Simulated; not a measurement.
**C2H7BrGe (SMILES [CH3][GeH]([CH3])[Br]): density, localisation and related maps**

The calculation's input:

```
crystal:
  periodic: [false, false, false]
  atoms:
    - {symbol: C, position_ang: [-1.830713, 1.725491, 0.500608]}
    - {symbol: C, position_ang: [0.970672, 0.106807, 0.367611]}
    - {symbol: Br, position_ang: [0.553322, 2.415560, 2.895840]}
    - {symbol: Ge, position_ang: [-0.434971, 0.819462, 1.506590]}
    - {symbol: H, position_ang: [-1.392231, 2.527099, -0.111730]}
    - {symbol: H, position_ang: [-2.570927, 2.167243, 1.182932]}
    - {symbol: H, position_ang: [-2.341300, 1.009001, -0.162394]}
    - {symbol: H, position_ang: [-1.010370, -0.253513, 2.447628]}
    - {symbol: H, position_ang: [1.767632, -0.343137, 0.976736]}
    - {symbol: H, position_ang: [1.404608, 0.912835, -0.242160]}
    - {symbol: H, position_ang: [0.556949, -0.663806, -0.302177]}
basis:
  gaussian:
    orbitals: def2-TZVPD
hamiltonian:
  xc: {name: PBE0}
output:
  forces: true
  orbitals: {seedname: orbitals}
```

Run with:

```sh
dft run input.yaml --threads 2 --pin off --max-ram 4350MiB --events-out events.jsonl --progress --plain --runs-dir runs
```

Geometry: r2SCAN-D4/def2-SVP.

Method: isolated molecule in a Gaussian basis; Kohn-Sham density functional theory, functional PBE0.

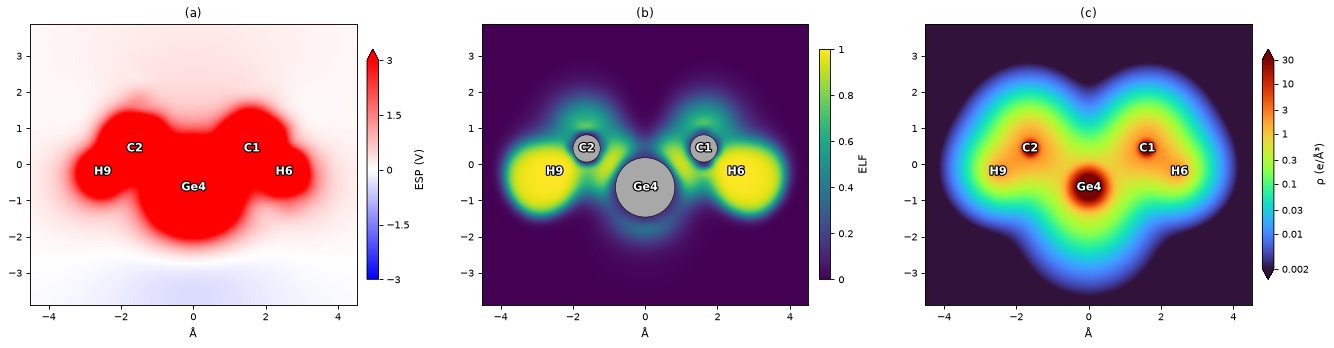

Figure 1. (a) molecular electrostatic potential; (b) electron localisation function; (c) electron density on the plane of atoms C1, Ge4 and C2. Grey discs cover the atomic cores in the ELF map.

Describe what can be read from this map.

Answer. Atoms in the plane: C, Ge and H.
C–Ge (1.94 Å): ρ is about 0.89 e/Å³ halfway; the ELF peaks at about 0.90 between the atoms; localised, covalent bonding.
C–H (1.10 Å): ρ is about 1.9 e/Å³ halfway; the ELF climbs to about 1 towards the hydrogen, as it does in any bond to H (a covalent bond by its length).
In this plane, outside the dense part of the molecule, the potential is most negative (−0.4 V) near H8, which lies off the plane.

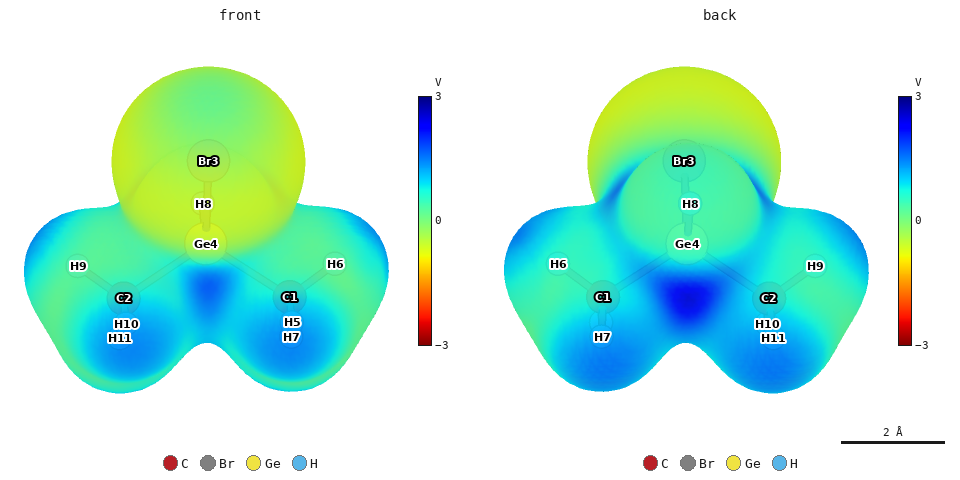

Figure 2. The electrostatic potential painted on the density surface at 0.004 e/bohr³, seen from the front and from behind; the colour scale runs from red (negative) to blue (positive).

Describe the electrostatic potential map.

Answer. The most negative region (about −0.7 V) lies over Br3, the most positive (about +2.3 V) over Ge4. Br3 shows a σ-hole: about +0.2 V at the tip opposite its bond, against about −0.7 V on its flanks.

How polar is the molecule by this calculation?

Answer. Its dipole moment is 2.78 D.

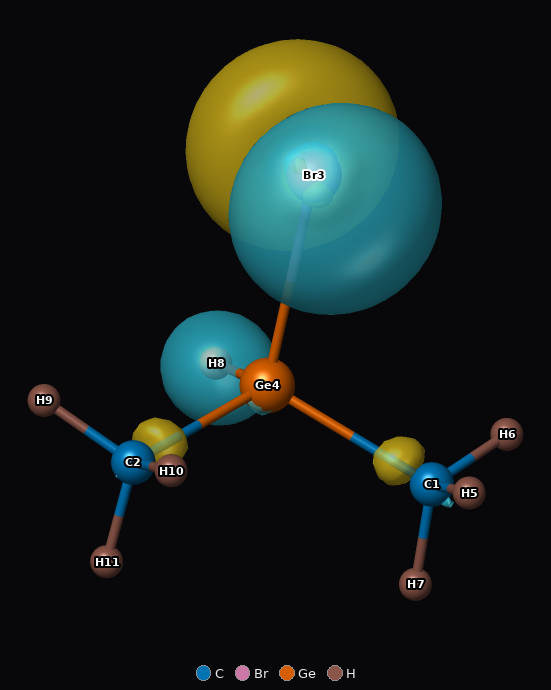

Figure 3. The HOMO−1 at ±0.15 Å⁻³ᐟ² (yellow and cyan are the two phases), seen at a tilt.

What is the character of this orbital?

Answer. It lies mainly on Br3 (about 80 %), Ge4 (about 10 %) and H8 (about 5 %); largely a lone pair of Br3. Its energy is −7.92 eV.

The run behind this (11 atoms in its input) took 4.8 s of wall time on 2 threads of AMD EPYC 9R45 (Zen 5). The host was shared with other jobs. The program was a development build.
